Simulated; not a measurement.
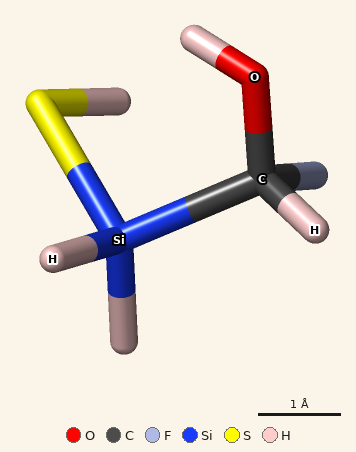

Starting structure of CH5FOSSi. The picture is a stick view, seen from a free direction.

The start comes from PBE-D4/def2-SVP.

Theory: RKS PBE0-D4/def2-TZVP.

Input file:
```yaml
crystal:
  periodic: [false, false, false]
  atoms:
    - {symbol: O, position_ang: [-0.873834, 0.848658, 1.329498]}
    - {symbol: C, position_ang: [0.376183, 0.418757, 0.951874]}
    - {symbol: F, position_ang: [1.099649, 1.452045, 0.295549]}
    - {symbol: Si, position_ang: [0.273315, -0.994178, -0.361386]}
    - {symbol: S, position_ang: [-1.159597, -0.174632, -1.776750]}
    - {symbol: H, position_ang: [-1.434773, 0.849461, 0.516506]}
    - {symbol: H, position_ang: [0.940863, 0.171917, 1.878154]}
    - {symbol: H, position_ang: [1.602044, -1.299058, -0.990390]}
    - {symbol: H, position_ang: [-0.368067, -2.240114, 0.175378]}
    - {symbol: H, position_ang: [-0.372583, 0.916044, -2.015434]}
basis:
  gaussian: {orbitals: def2-TZVP}
hamiltonian: {xc: pbe0, dispersion: d4}
relax: {f_tol: 0.005, max_steps: 150}
```

Launched with:
```bash
dft run in.yaml --threads 4 --pin off --events-out ev --progress --plain --max-ram 10444MiB
```

Question: What does the optimiser find from here?

Answer: After 9 geometry steps the energy has fallen by 1.31 kcal/mol. Largest force component: 0.79 eV/Å at the start, 0.0019 eV/Å at the end. H10 moves most after the best rigid fit: 0.21 Å. Largest moves by element: H 0.21 Å, F 0.12 Å, S 0.06 Å, Si 0.05 Å, O 0.04 Å, C 0.02 Å. Among the contacts that change: Si4–S5 2.174 → 2.141 Å, S5–H10 1.366 → 1.345 Å, C2–F3 1.422 → 1.403 Å, O1–H6 0.988 → 0.969 Å. Bond angles that change, for instance: C2–Si4–S5 101.6° → 105.4°, F3–C2–Si4 104.2° → 106.5°.

History of the run:

```json
{"step": "0", "E − E(0), kcal/mol": "0.00", "largest force component, eV/Å": "0.7946"}
{"step": "1", "E − E(0), kcal/mol": "-1.06", "largest force component, eV/Å": "0.3688"}
{"step": "2", "E − E(0), kcal/mol": "-1.23", "largest force component, eV/Å": "0.0917"}
{"step": "3", "E − E(0), kcal/mol": "-1.27", "largest force component, eV/Å": "0.0935"}
{"step": "4", "E − E(0), kcal/mol": "-1.30", "largest force component, eV/Å": "0.0335"}
{"step": "5", "E − E(0), kcal/mol": "-1.30", "largest force component, eV/Å": "0.0223"}
{"step": "6", "E − E(0), kcal/mol": "-1.30", "largest force component, eV/Å": "0.0081"}
{"step": "7", "E − E(0), kcal/mol": "-1.31", "largest force component, eV/Å": "0.0093"}
{"step": "8", "E − E(0), kcal/mol": "-1.31", "largest force component, eV/Å": "0.0057"}
{"step": "9", "E − E(0), kcal/mol": "-1.31", "largest force component, eV/Å": "0.0019"}
```

The structure at the end:

```xyz
10

O    -0.8528    0.8616    1.3592
C     0.3770    0.4020    0.9658
F     1.1317    1.4471    0.4129
Si    0.2584   -0.9527   -0.3809
S    -1.1735   -0.2252   -1.7963
H    -1.4196    0.9323    0.5770
H     0.9072    0.0884    1.8698
H     1.5818   -1.2127   -0.9958
H    -0.3318   -2.1922    0.1786
H    -0.3953    0.8003   -2.1873
```

The end point in the same view:

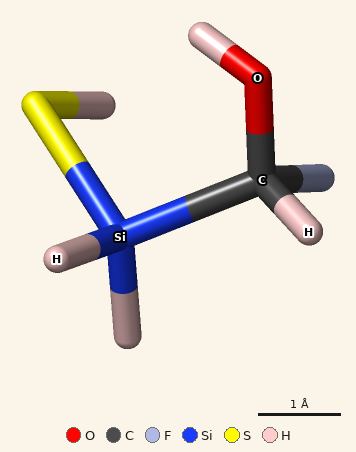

Cost: the PBE0-D4/def2-TZVP relaxation behind this (10 atoms in its input) took 30 s of wall time on 4 threads of Arm Neoverse V2. The host was shared, so the time is rough. The program was a development build.
